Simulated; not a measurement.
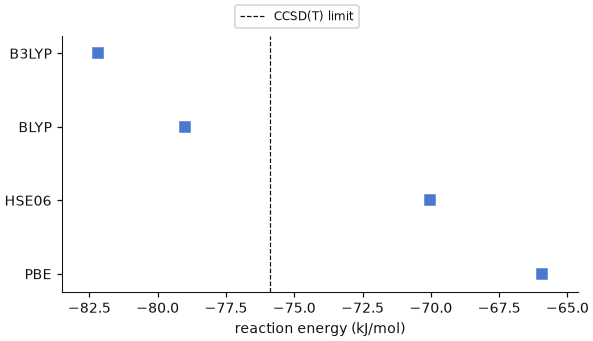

Electronic reaction energy of CH₇GeNSi ([SiH3][CH]1[NH][GeH2]1) + CH₆OSSi (OCS[SiH3]) → CH₈OSSi₂ ([SiH3]OCS[SiH3]) + CH₅GeN ([CH2]1[NH][GeH2]1) (SMILES in brackets) at several levels (functionals in def2-TZVPP unless a basis is named), isolated molecules at PBE0-D4 triple-zeta geometries, minima by their frequencies, no zero-point or thermal terms. The line is frozen-core CCSD(T) at the basis limit (MP2 extrapolated from triple and quadruple zeta, plus CCSD(T) less MP2 in a smaller set).

What range do the values span, the line included?

Answer. From −82.2 kJ/mol (B3LYP) to −65.9 kJ/mol (PBE).

Give the values.

Answer.
```tsv
level	kJ/mol	less CCSD(T) limit
B3LYP	−82.2	−6.3
BLYP	−79.0	−3.1
HSE06	−70.0	5.9
PBE	−65.9	10.0
CCSD(T) limit	−75.9	0.0
```

Known limits of this run: no scalar relativity up to krypton; outer-core shells are correlated without core-valence functions, which makes the correlated values less sure; one conformer of each flexible molecule.
